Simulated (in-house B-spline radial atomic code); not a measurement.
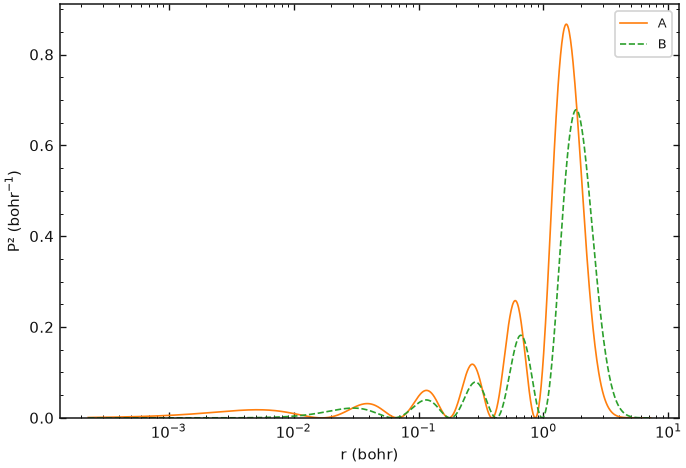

The radium ion Ra²⁺ in the configuration [Rn]. All numbers are computed, not measured: scalar-relativistic (spin-free one-electron X2C) PBE, spin-polarised, spherical fractional occupations, Fermi nucleus, basis-set limit (an in-house B-spline radial code). Radial functions and radii carry no picture-change correction.

The plot shows the radial probability densities P² of 6s and 6p.

Which curve belongs to which orbital?

A is 6s; B is 6p. 6s: outer maximum at 1.52 bohr, ⟨r⟩ = 1.67 bohr, 5 nodes, eigenvalue −47.0 eV; 6p: outer maximum at 1.82 bohr, ⟨r⟩ = 2.06 bohr, 4 nodes, eigenvalue −28.7 eV.

Time and hardware: the run behind this needed 0.44 s (wall time) on one thread (processor not recorded).
